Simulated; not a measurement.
# CH5AlO: molecular dynamics (part 1 of 2)

CH5AlO, computed with RKS PBE/6-31G*.

One setting was made poor on purpose. It belongs to a series of runs on one base structure; here: dynamics from the last frame of an earlier run. Figures and captions count atoms from 1; the log counts them from 0 in places.

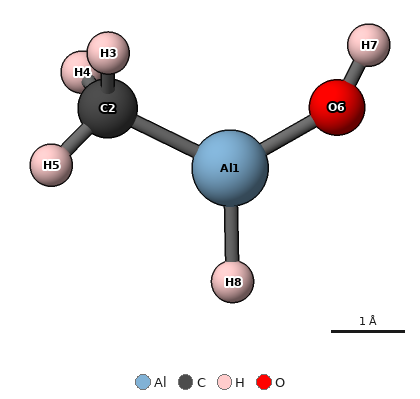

The starting structure (ball-and-stick view, seen on its broad side; atoms are numbered from 1 in the order of the input). Sticks mark near contacts. Bond lengths as drawn: Al–C 1.89 Å, Al–H 1.57 Å, Al–O 1.70 Å, C–H 1.13 to 1.14 Å and H–O 0.96 Å.

## Key numbers

- outcome: finished
- mean temperature over the second half: 268 K
- trajectory: 40 steps, 80 fs
- ensemble: nvt_langevin
- temperature in the input: 300.0 K
- time step: 2.0 fs
- potential energy (last step): −9755.3919 eV
- mean-field energy (last step): −9755.3919 eV
- largest force (length of the vector) (last step): 1.700 eV/Å
- hardware: 1 thread of Arm Neoverse V1, 24 GiB of memory available, shared host
- wall time: 61 s
- peak memory: 0.098 GiB

## Notes

A deliberately poor setting: time step. So short a trajectory is not equilibrated. The logged temperature at the start can lie below the typed one, since it is counted over all degrees of freedom.

## Input file
```yaml
crystal:
  periodic: [false, false, false]
  atoms:
    - { symbol: Al, position_ang: [-0.019611, 0.056497, -0.021147] }
    - { symbol: C, position_ang: [0.017815, -0.045833, 1.868676] }
    - { symbol: H, position_ang: [0.193047, -1.108411, 2.241541] }
    - { symbol: H, position_ang: [0.804181, 0.646124, 2.297616] }
    - { symbol: H, position_ang: [-0.978001, 0.294326, 2.29081] }
    - { symbol: O, position_ang: [1.162328, -0.60197, -1.046673] }
    - { symbol: H, position_ang: [1.965909, -1.129689, -1.102105] }
    - { symbol: H, position_ang: [-1.165234, 0.904333, -0.687887] }
basis:
  gaussian: { orbitals: "6-31G*" }
hamiltonian:
  xc: pbe
md:
  timestep: 2.0
  n_steps: 40
  ensemble: nvt_langevin
  temperature: 300.0
  initial_velocities: maxwell_boltzmann
  seed: 716977
  friction: 0.05
```

Command:
```bash
dft run input.yaml --threads 1 --pin off --max-ram 2048MiB --backend cpu --events-out ev --progress --plain --runs-dir out
```

## What the program printed
```
Engine: dft, aarch64-unknown-linux-gnu
Functional definition: PBE
  parameter kappa = 0.804
  parameter beta = 0.06672455060314922
  exchange = pbe_x(kappa = kappa, mu = beta*pi^2/3)
  correlation = pbe_c(beta = beta)
734 factors; their error is unknown
mean field evaluation 1: about -9743.1883 eV, gradient 7.7e1 eV
mean field evaluation 2: about -9689.5118 eV, gradient 1.6e2 eV
mean field evaluation 4: about -9754.9232 eV, gradient 1.2e1 eV
mean field evaluation 8: about -9755.2616 eV, gradient 1.7e-1 eV
mean field -9755.26166086 eV, -358.4992536827 hartree, gradient 4.8e-5 eV, S^2 0.000000; 0 other end points of the search recorded, 0 dependent functions left out
the calculation of the forces begins
reference -9755.26170337 eV, -358.4992552450 hartree; 16, 16 occupied and 43, 43 virtual orbitals, 734 factors
md step     0: t =     0.00 fs  T =   262.5 K  F+E_penalty+E_count = -9755.26166086 eV  E_kin = 0.271446 eV  (24 SCF iters)
these checks for a lower state are left out or cut short: starts, cluster_reference, orbital_swaps, neighbouring_geometries, increment
734 factors; their error is unknown
mean field evaluation 16: about -9755.1624 eV, gradient 3.4e0 eV
mean field -9755.17385896 eV, -358.4960270224 hartree, gradient 2.0e-5 eV, S^2 0.000000; 0 other end points of the search recorded, 0 dependent functions left out
[... from here on the field's lines of each further geometry are left out, up to the last ...]
md step     1: t =     2.00 fs  T =   164.7 K  F+E_penalty+E_count = -9755.17385896 eV  E_kin = 0.170352 eV  (26 SCF iters)
md step     2: t =     4.00 fs  T =   210.8 K  F+E_penalty+E_count = -9755.25581769 eV  E_kin = 0.217944 eV  (27 SCF iters)
md step     3: t =     6.00 fs  T =   167.8 K  F+E_penalty+E_count = -9755.19603906 eV  E_kin = 0.173561 eV  (27 SCF iters)
md step     4: t =     8.00 fs  T =   267.5 K  F+E_penalty+E_count = -9755.27462576 eV  E_kin = 0.276666 eV  (27 SCF iters)
md step     5: t =    10.00 fs  T =   327.6 K  F+E_penalty+E_count = -9755.36282374 eV  E_kin = 0.338741 eV  (27 SCF iters)
md step     6: t =    12.00 fs  T =   299.2 K  F+E_penalty+E_count = -9755.38072871 eV  E_kin = 0.309420 eV  (25 SCF iters)
md step     7: t =    14.00 fs  T =   389.3 K  F+E_penalty+E_count = -9755.40720332 eV  E_kin = 0.402551 eV  (27 SCF iters)
md step     8: t =    16.00 fs  T =   417.7 K  F+E_penalty+E_count = -9755.38261642 eV  E_kin = 0.431903 eV  (26 SCF iters)
md step     9: t =    18.00 fs  T =   274.9 K  F+E_penalty+E_count = -9755.35539973 eV  E_kin = 0.284306 eV  (27 SCF iters)
md step    10: t =    20.00 fs  T =   259.1 K  F+E_penalty+E_count = -9755.30088572 eV  E_kin = 0.267909 eV  (27 SCF iters)
md step    11: t =    22.00 fs  T =   259.8 K  F+E_penalty+E_count = -9755.22801336 eV  E_kin = 0.268658 eV  (26 SCF iters)
md step    12: t =    24.00 fs  T =   176.0 K  F+E_penalty+E_count = -9755.23312911 eV  E_kin = 0.181954 eV  (27 SCF iters)
md step    13: t =    26.00 fs  T =   149.4 K  F+E_penalty+E_count = -9755.20100196 eV  E_kin = 0.154463 eV  (26 SCF iters)
md step    14: t =    28.00 fs  T =   174.1 K  F+E_penalty+E_count = -9755.20602905 eV  E_kin = 0.179987 eV  (26 SCF iters)
md step    15: t =    30.00 fs  T =   159.1 K  F+E_penalty+E_count = -9755.18363342 eV  E_kin = 0.164540 eV  (27 SCF iters)
md step    16: t =    32.00 fs  T =   161.6 K  F+E_penalty+E_count = -9755.15299105 eV  E_kin = 0.167059 eV  (27 SCF iters)
md step    17: t =    34.00 fs  T =   301.3 K  F+E_penalty+E_count = -9755.26685043 eV  E_kin = 0.311592 eV  (27 SCF iters)
md step    18: t =    36.00 fs  T =   358.2 K  F+E_penalty+E_count = -9755.30543235 eV  E_kin = 0.370363 eV  (25 SCF iters)
md step    19: t =    38.00 fs  T =   299.7 K  F+E_penalty+E_count = -9755.32217667 eV  E_kin = 0.309912 eV  (27 SCF iters)
md step    20: t =    40.00 fs  T =   205.3 K  F+E_penalty+E_count = -9755.36424665 eV  E_kin = 0.212330 eV  (27 SCF iters)
md step    21: t =    42.00 fs  T =   211.7 K  F+E_penalty+E_count = -9755.25316170 eV  E_kin = 0.218870 eV  (27 SCF iters)
md step    22: t =    44.00 fs  T =   280.1 K  F+E_penalty+E_count = -9755.37604084 eV  E_kin = 0.289697 eV  (27 SCF iters)
md step    23: t =    46.00 fs  T =   197.4 K  F+E_penalty+E_count = -9755.26561629 eV  E_kin = 0.204129 eV  (27 SCF iters)
md step    24: t =    48.00 fs  T =   275.4 K  F+E_penalty+E_count = -9755.35058114 eV  E_kin = 0.284743 eV  (27 SCF iters)
md step    25: t =    50.00 fs  T =   202.0 K  F+E_penalty+E_count = -9755.19635210 eV  E_kin = 0.208891 eV  (27 SCF iters)
md step    26: t =    52.00 fs  T =   188.4 K  F+E_penalty+E_count = -9755.26376142 eV  E_kin = 0.194844 eV  (27 SCF iters)
md step    27: t =    54.00 fs  T =   179.8 K  F+E_penalty+E_count = -9755.26835789 eV  E_kin = 0.185907 eV  (27 SCF iters)
md step    28: t =    56.00 fs  T =   237.8 K  F+E_penalty+E_count = -9755.31706944 eV  E_kin = 0.245869 eV  (26 SCF iters)
md step    29: t =    58.00 fs  T =   244.9 K  F+E_penalty+E_count = -9755.24492971 eV  E_kin = 0.253248 eV  (27 SCF iters)
md step    30: t =    60.00 fs  T =   286.4 K  F+E_penalty+E_count = -9755.24808170 eV  E_kin = 0.296190 eV  (26 SCF iters)
md step    31: t =    62.00 fs  T =   287.0 K  F+E_penalty+E_count = -9755.24255578 eV  E_kin = 0.296778 eV  (27 SCF iters)
md step    32: t =    64.00 fs  T =   310.8 K  F+E_penalty+E_count = -9755.26224871 eV  E_kin = 0.321359 eV  (25 SCF iters)
md step    33: t =    66.00 fs  T =   321.6 K  F+E_penalty+E_count = -9755.14394957 eV  E_kin = 0.332574 eV  (27 SCF iters)
md step    34: t =    68.00 fs  T =   320.8 K  F+E_penalty+E_count = -9755.16591002 eV  E_kin = 0.331743 eV  (26 SCF iters)
md step    35: t =    70.00 fs  T =   306.8 K  F+E_penalty+E_count = -9755.08377087 eV  E_kin = 0.317208 eV  (27 SCF iters)
md step    36: t =    72.00 fs  T =   337.4 K  F+E_penalty+E_count = -9755.28335581 eV  E_kin = 0.348920 eV  (27 SCF iters)
md step    37: t =    74.00 fs  T =   233.2 K  F+E_penalty+E_count = -9755.20328145 eV  E_kin = 0.241157 eV  (24 SCF iters)
md step    38: t =    76.00 fs  T =   322.4 K  F+E_penalty+E_count = -9755.28796838 eV  E_kin = 0.333437 eV  (26 SCF iters)
md step    39: t =    78.00 fs  T =   307.0 K  F+E_penalty+E_count = -9755.19979964 eV  E_kin = 0.317420 eV  (27 SCF iters)
the calculation of the forces begins
reference -9755.39194873 eV, -358.5040416736 hartree; 16, 16 occupied and 43, 43 virtual orbitals, 734 factors
734 factors; their error is unknown
mean field -9755.39190773 eV, -358.5040401670 hartree, gradient 2.6e-5 eV, S^2 0.000000; 1 other end points of the search recorded, 0 dependent functions left out
the calculation of the forces begins
reference -9755.39194873 eV, -358.5040416736 hartree; 16, 16 occupied and 43, 43 virtual orbitals, 734 factors
md step    40: t =    80.00 fs  T =   380.2 K  F+E_penalty+E_count = -9755.39190773 eV  E_kin = 0.393139 eV  (25 SCF iters)
```

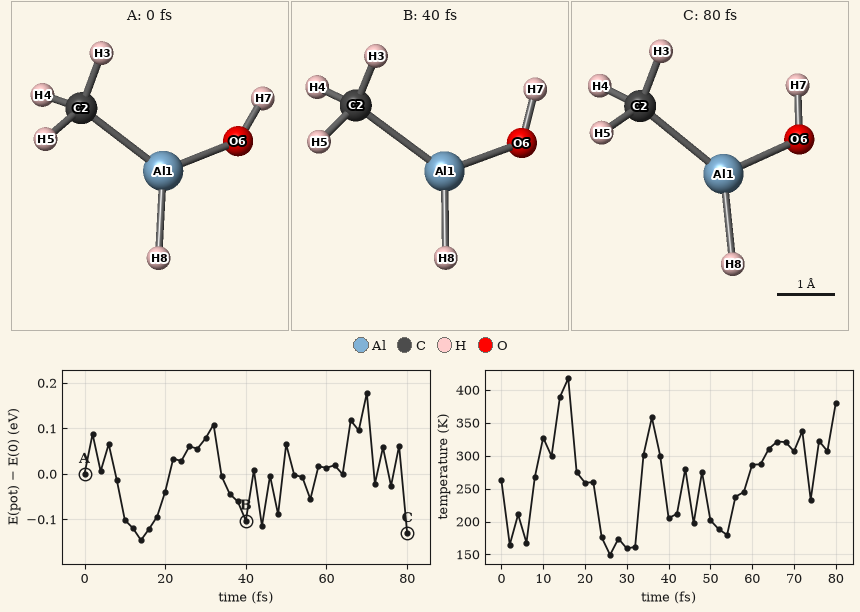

Frames of the molecular dynamics (ball-and-stick, seen at a tilt) above the curves, on which the letters mark them. The trajectory kept here has 41 frames over 80 fs. The temperature starts at 262 K, ranges from 149 to 418 K and averages 268 K over the second half. The potential energy ends 0.130 eV below its first value. After an unweighted best fit of the last frame on the first, the root-mean-square displacement is 0.20 Å, and H7 has moved furthest (0.39 Å).

```
Total energy: -9755.39194873 eV, -358.5040416736 hartree
Atom 0 at    -0.148621    -0.004742    -0.034250 Å, force     0.353048     0.065771    -0.554976 eV/Å
Atom 1 at     0.203001    -0.095866     1.891918 Å, force     0.665676     0.151417     1.556576 eV/Å
Atom 2 at     0.567775    -1.117416     2.223612 Å, force    -0.299177     0.657013    -0.341909 eV/Å
Atom 3 at     0.999170     0.628798     2.316939 Å, force    -0.927970    -0.753119    -0.776374 eV/Å
Atom 4 at    -0.717587     0.108416     2.503733 Å, force     0.383328    -0.108079    -0.364960 eV/Å
Atom 5 at     1.060442    -0.554576    -1.180738 Å, force     0.401123    -0.152416     0.514912 eV/Å
Atom 6 at     1.922505    -0.888812    -0.818121 Å, force    -0.751791     0.272854    -0.264126 eV/Å
Atom 7 at    -1.452645     0.587276    -0.795364 Å, force     0.175763    -0.133440     0.230857 eV/Å
Dipole moment:     0.200721    -0.093007     0.424974 e Å
```

## Trajectory as extended XYZ (Å, eV, eV/Å), 41 frames, from step=0 to step=40
```
8
Properties=species:S:1:pos:R:3:forces:R:3 step=0 time_fs=0.0 energy=-9755.26166 temperature=262.5
Al   -0.0196    0.0565   -0.0211    0.1524   0.0967  -0.5177
C     0.0178   -0.0458    1.8687   -0.1843  -0.3645   1.8337
H     0.1930   -1.1084    2.2415    0.0111   1.0508  -0.1286
H     0.8042    0.6461    2.2976   -0.4773  -0.6490  -0.1562
H    -0.9780    0.2943    2.2908    0.7484  -0.2522  -0.2745
O     1.1623   -0.6020   -1.0467   -0.0489   0.0490  -0.6433
H     1.9659   -1.1297   -1.1021    0.0243  -0.0578   0.2968
H    -1.1652    0.9043   -0.6879   -0.2257   0.1270  -0.4103
8
Properties=species:S:1:pos:R:3:forces:R:3 step=1 time_fs=2.0 energy=-9755.17386 temperature=164.7
Al   -0.0211    0.0614   -0.0213   -0.1637   0.2985  -0.7507
C     0.0203   -0.0505    1.8680    1.5425  -0.7952   1.6357
H     0.2017   -1.1385    2.2263    0.0373   1.5419  -0.2072
H     0.8127    0.6698    2.3015   -0.6970  -1.1424  -0.3908
H    -0.9117    0.2784    2.3104   -0.7151   0.1471   0.2142
O     1.1619   -0.6071   -1.0538   -1.9599   1.2676  -0.4946
H     1.9432   -1.1092   -1.0564    1.7616  -1.1660   0.2717
H    -1.2295    0.9266   -0.6502    0.1941  -0.1515  -0.2784
8
Properties=species:S:1:pos:R:3:forces:R:3 step=2 time_fs=4.0 energy=-9755.25582 temperature=210.8
Al   -0.0225    0.0682   -0.0217   -0.5337   0.4213  -0.7636
C     0.0279   -0.0586    1.8713    1.1080  -0.1886   0.9940
H     0.1934   -1.1086    2.2152    0.2853   0.5130   0.1069
H     0.8037    0.6507    2.2865   -0.1873  -0.7907  -0.1515
H    -0.8852    0.2760    2.3336   -0.9709   0.2335   0.2164
O     1.1572   -0.6075   -1.0617    0.3617  -0.2091  -0.5078
H     1.9798   -1.1382   -1.0130   -0.6192   0.3736   0.2708
H    -1.2915    0.9325   -0.6333    0.5560  -0.3530  -0.1652
8
Properties=species:S:1:pos:R:3:forces:R:3 step=3 time_fs=6.0 energy=-9755.19604 temperature=167.8
Al   -0.0227    0.0758   -0.0218   -0.6826   0.3781  -0.7209
C     0.0433   -0.0671    1.8780   -1.6437   1.0568   0.2104
H     0.1843   -1.0578    2.2130    0.5942  -1.5780   0.6995
H     0.7852    0.5967    2.2718    1.0951   0.4547   0.5621
H    -0.9058    0.2788    2.3644    0.2372  -0.1211  -0.4489
O     1.1547   -0.6067   -1.0722    1.1728  -0.7321  -0.3337
H     1.9930   -1.1543   -0.9709   -1.5000   0.9617   0.1380
H    -1.3277    0.9255   -0.6285    0.7269  -0.4200  -0.1065
8
Properties=species:S:1:pos:R:3:forces:R:3 step=4 time_fs=8.0 energy=-9755.27463 temperature=267.5
Al   -0.0205    0.0835   -0.0205   -0.4086   0.1083  -0.7644
C     0.0545   -0.0740    1.8871   -2.1467   0.6448   0.5175
H     0.1823   -1.0806    2.2316    0.4605  -1.0011   0.4373
H     0.8123    0.5688    2.2832    1.0233   0.5049   0.6140
H    -0.9230    0.2792    2.3783    0.9407  -0.2805  -0.7106
O     1.1597   -0.6071   -1.0881   -0.3184   0.2322  -0.2277
H     1.9544   -1.1461   -0.9385   -0.1869   0.1190   0.2571
H    -1.3240    0.9049   -0.6297    0.6362  -0.3276  -0.1233
8
Properties=species:S:1:pos:R:3:forces:R:3 step=5 time_fs=10.0 energy=-9755.36282 temperature=327.6
Al   -0.0182    0.0905   -0.0184    0.1615  -0.2977  -0.7490
C     0.0590   -0.0817    1.8986   -0.3567  -0.2180   1.1801
H     0.1854   -1.1415    2.2597    0.1731   0.6729  -0.1747
H     0.8785    0.5563    2.3159   -0.2851  -0.3977   0.0245
H    -0.9105    0.2744    2.3595    0.6669  -0.1175  -0.3544
O     1.1680   -0.6055   -1.1062   -1.6281   1.1436  -0.2359
H     1.9167   -1.1467   -0.8998    0.9585  -0.6849   0.5125
H    -1.2898    0.8729   -0.6432    0.3100  -0.1007  -0.2030
8
Properties=species:S:1:pos:R:3:forces:R:3 step=6 time_fs=12.0 energy=-9755.38073 temperature=299.2
Al   -0.0141    0.0974   -0.0173    0.5500  -0.5740  -0.5709
C     0.0668   -0.0900    1.9146    1.1740  -0.6028   0.8134
H     0.2049   -1.1695    2.2704   -0.0678   1.1146  -0.3301
H     0.9264    0.5265    2.3483   -0.8541  -0.6270  -0.2698
H    -0.8754    0.2798    2.3354   -0.1538   0.1254   0.2201
O     1.1717   -0.5979   -1.1241   -0.2237   0.0880   0.3306
H     1.9196   -1.1767   -0.8527   -0.4780   0.3984   0.0498
H    -1.2661    0.8381   -0.6675    0.0534   0.0773  -0.2431
8
Properties=species:S:1:pos:R:3:forces:R:3 step=7 time_fs=14.0 energy=-9755.40720 temperature=389.3
Al   -0.0074    0.1031   -0.0166    0.6498  -0.6685  -0.3629
C     0.0794   -0.0953    1.9374    1.1095  -0.7959  -0.2707
H     0.2293   -1.1657    2.2614   -0.2832   0.6982  -0.1516
H     0.9371    0.4690    2.3579   -0.1967   0.0050   0.0353
H    -0.8440    0.3062    2.3307   -0.5798   0.1510   0.5191
O     1.1706   -0.5881   -1.1417    0.1271  -0.2468   0.6323
H     1.8964   -1.1905   -0.8221   -0.7561   0.6901  -0.1828
H    -1.2516    0.8076   -0.6977   -0.0705   0.1669  -0.2187
8
Properties=species:S:1:pos:R:3:forces:R:3 step=8 time_fs=16.0 energy=-9755.38262 temperature=417.7
Al   -0.0012    0.1067   -0.0179    0.6102  -0.6342  -0.2552
C     0.0913   -0.0964    1.9599   -0.4339  -0.6909  -1.1361
H     0.2481   -1.1535    2.2561   -0.5056   0.1222   0.0493
H     0.9388    0.4083    2.3632    0.9662   0.9095   0.5614
H    -0.8375    0.3530    2.3426   -0.0062  -0.2600   0.3540
O     1.1668   -0.5770   -1.1637   -0.5475   0.2650   0.5470
H     1.8379   -1.1830   -0.7985    0.0541   0.0759   0.0120
H    -1.2314    0.7844   -0.7443   -0.1374   0.2125  -0.1324
8
Properties=species:S:1:pos:R:3:forces:R:3 step=9 time_fs=18.0 energy=-9755.35540 temperature=274.9
Al    0.0018    0.1088   -0.0220    0.4874  -0.4871  -0.3099
C     0.0984   -0.0935    1.9720    0.0423   0.3690  -0.8748
H     0.2558   -1.1402    2.2591   -0.6007  -0.2686   0.1758
H     0.9770    0.3985    2.4001    0.1508   0.5080   0.0863
H    -0.8314    0.3894    2.3560    0.3817  -0.5414   0.2177
O     1.1633   -0.5648   -1.1874   -1.0174   0.6580   0.4860
H     1.7779   -1.1761   -0.7709    0.6558  -0.4332   0.1997
H    -1.2220    0.7648   -0.7958   -0.0998   0.1954   0.0192
8
Properties=species:S:1:pos:R:3:forces:R:3 step=10 time_fs=20.0 energy=-9755.30089 temperature=259.1
Al    0.0029    0.1083   -0.0238    0.5206  -0.3867  -0.4468
C     0.1031   -0.0845    1.9758    1.7088   0.4433  -0.5826
H     0.2562   -1.1347    2.2624   -0.6143  -0.2143   0.1372
H     1.0213    0.4017    2.4430   -0.8878  -0.0233  -0.5320
H    -0.7999    0.3886    2.3638   -0.2784  -0.1783   0.4827
O     1.1620   -0.5554   -1.2096   -0.4702   0.0276   1.1527
H     1.7443   -1.1819   -0.7268    0.1905   0.1062  -0.3116
H    -1.2029    0.7433   -0.8406   -0.1692   0.2256   0.1003
8
Properties=species:S:1:pos:R:3:forces:R:3 step=11 time_fs=22.0 energy=-9755.22801 temperature=259.8
Al    0.0032    0.1058   -0.0229    0.6468  -0.3479  -0.6558
C     0.1137   -0.0674    1.9741    2.3054  -0.7366  -0.6492
H     0.2449   -1.1408    2.2619   -0.5900   0.3073  -0.0799
H     1.0335    0.3837    2.4581   -0.7578   0.0962  -0.5346
H    -0.7666    0.3729    2.3822   -1.0386   0.3135   0.7595
O     1.1613   -0.5509   -1.2301   -0.1003  -0.4619   1.8466
H     1.7258   -1.1806   -0.6929   -0.1431   0.5387  -0.8095
H    -1.1738    0.7154   -0.8841   -0.3225   0.2907   0.1229
8
Properties=species:S:1:pos:R:3:forces:R:3 step=12 time_fs=24.0 energy=-9755.23313 temperature=176.0
Al    0.0024    0.1028   -0.0234    0.6424  -0.2742  -0.7888
C     0.1312   -0.0503    1.9674    0.3494  -1.3442  -0.4305
H     0.2272   -1.1407    2.2629   -0.4438   0.6286  -0.2639
H     1.0182    0.3681    2.4466    0.2491   0.5823  -0.0186
H    -0.7726    0.3640    2.4226   -0.1987   0.0704   0.2232
O     1.1575   -0.5461   -1.2433   -0.7428   0.2096   1.4508
H     1.6945   -1.1537   -0.6985    0.5891  -0.2124  -0.2997
H    -1.1570    0.6884   -0.9124   -0.4447   0.3398   0.1276
```
